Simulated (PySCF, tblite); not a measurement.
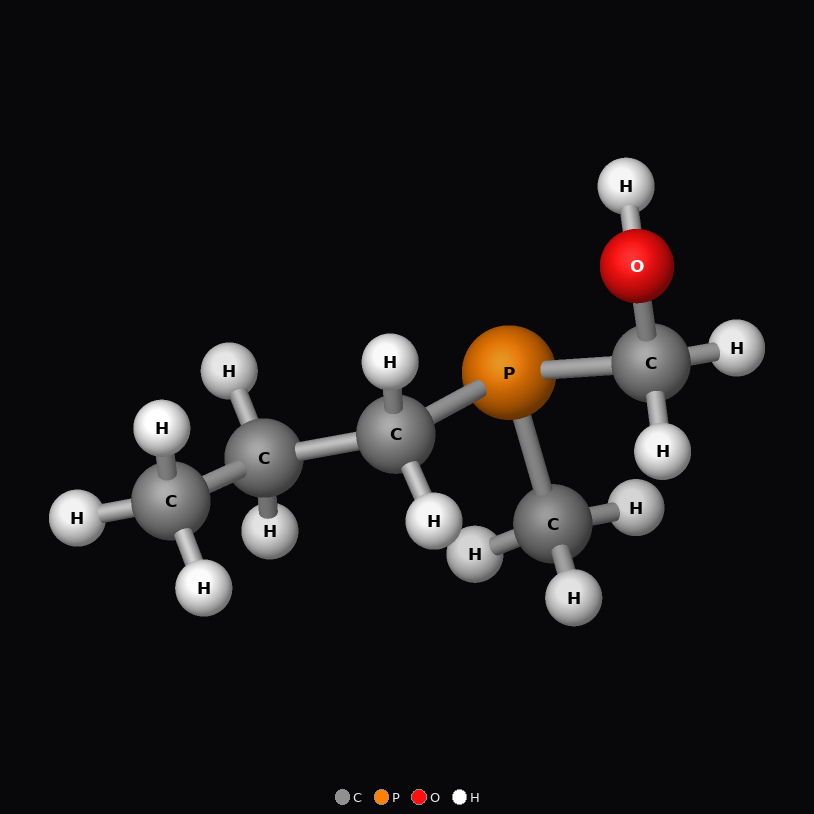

A ball-and-stick model of a molecule.

Computed geometry: GFN2-xTB optimisation. A GFN2-xTB frequency run at this geometry shows a minimum.

Question: Which formula does it have?

Answer: C₅H₁₃OP, 20 atoms: 5 carbon, 13 hydrogen, 1 oxygen and 1 phosphorus.

Question: Name functional groups in it.

Answer: Among them: alcohol.

Question: Write the SMILES.

Answer: CCCP(C)CO

The parts below concern this one geometry. Atoms keep their numbers from picture to picture.

### Shape

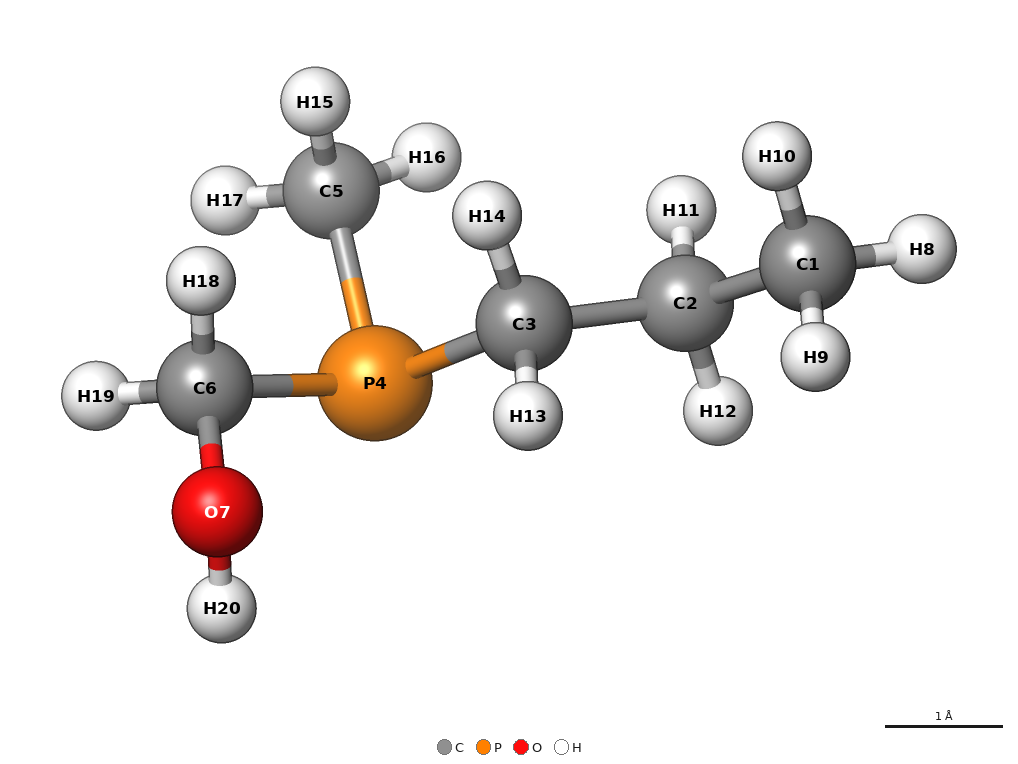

Atoms carry their numbers in the input. A GFN2-xTB frequency run at this geometry shows a minimum.

Question: Describe the coordination of atom 4.

Answer: P4 has 3 neighbours (C3 at 1.86, C5 at 1.85, C6 at 1.88 Å); the arrangement is trigonal pyramidal.

Question: What is the geometry at C2?

Answer: C2 has 4 neighbours (C1 at 1.52, C3 at 1.53, H11 at 1.09, H12 at 1.09 Å); the arrangement is tetrahedral.

Question: What is the geometry at C3?

Answer: C3 has 4 neighbours (C2 at 1.53, P4 at 1.86, H13 at 1.09, H14 at 1.09 Å); the arrangement is tetrahedral.

Question: What is the geometry at O7?

Answer: O7 has 2 neighbours (C6 at 1.41, H20 at 0.96 Å); the arrangement is bent.

Question: What is the dihedral angle C3–P4–C6–O7?

Answer: 70° in size, that is gauche.

### Electronic properties

A GFN2-xTB frequency run at this geometry shows a minimum. Method: PBE0/pcSseg-1, gas phase (PySCF 2.14.0).

What does the calculation give?

- dipole moment: 1.20 D
- HOMO energy (Kohn–Sham orbital): −6.63 eV
- LUMO energy (Kohn–Sham orbital): 0.80 eV
- HOMO–LUMO gap: 7.44 eV

### NMR shielding

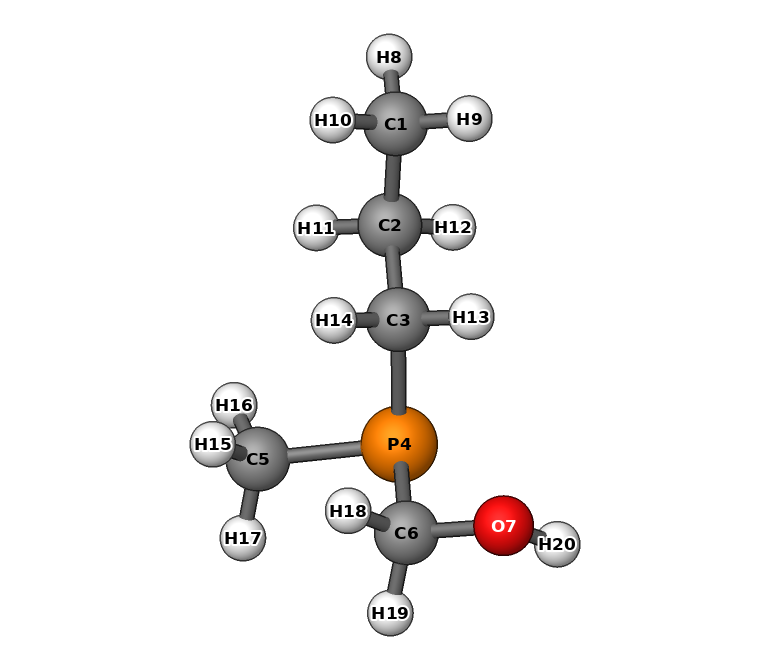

A GFN2-xTB frequency run at this geometry shows a minimum. Properties computed with GIAO PBE0/pcSseg-1 NMR shielding, non-relativistic, gas phase (PySCF 2.14.0). Principal shieldings σ11 ≤ σ22 ≤ σ33, span Ω = σ33 − σ11, skew κ = 3(σiso − σ22)/Ω.

Give the shielding tensors of the P atoms.

```tsv
atom	σ11	σ22	σ33	σiso	Ω	κ
P4	352.0	366.7	426.9	381.8	74.9	0.61
```

Shieldings and span in ppm.

### Charges

The questions are on Mulliken charges. A GFN2-xTB frequency run at this geometry shows a minimum. Method: PBE0/pcSseg-1, gas phase (PySCF 2.14.0).

Question: Which atom carries the highest charge (most positive or least negative)?

Answer: P4, H20 (0.23 e).

Question: And the lowest?

Answer: C5 (−0.48 e).

Give the Mulliken charges atom by atom.

| atom | value (e) |
| --- | --- |
| C1 | −0.26 |
| C2 | −0.26 |
| C3 | −0.45 |
| P4 | 0.23 |
| C5 | −0.48 |
| C6 | −0.10 |
| O7 | −0.45 |
| H8 | 0.11 |
| H9 | 0.11 |
| H10 | 0.11 |
| H11 | 0.12 |
| H12 | 0.13 |
| H13 | 0.15 |
| H14 | 0.13 |
| H15 | 0.13 |
| H16 | 0.15 |
| H17 | 0.14 |
| H18 | 0.13 |
| H19 | 0.13 |
| H20 | 0.23 |

Mulliken values depend strongly on the basis set and can even reverse the polarity of a bond. The geometry is semi-empirical. Around P such bond lengths and angles can be off by a tenth of an ångström or more and by several degrees, and values that hang on the shape move with them.

Run time: one of the runs behind this, the PBE0/pcSseg-1 NMR shielding run (20 atoms in its input), needed 96 s (wall time) on one thread (processor not recorded).
